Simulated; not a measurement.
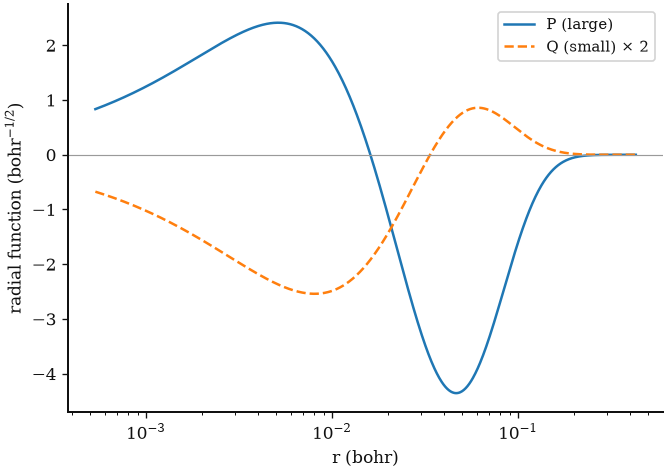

System: Pu with charge +82.375, configuration [Ne] 3s1.625. The calculation used the in-house radial solver at this level: Dirac Kohn-Sham, BLYP, spin-unpolarised, spherical densities, point nucleus.

The plot shows the large and small radial components of the 2s1/2 spinor.

**What does the plot show?**

The spinor has κ = −1: the large component has l = 0 and 1 radial node (r = 0.0161 bohr), the small one has l = 1. The small component carries 3.3 % of the norm; ⟨r⟩ = 0.0539 bohr and the eigenvalue is −31.03 keV.

Timing: the run behind this took 0.05 s (wall time) on one thread (processor not recorded).
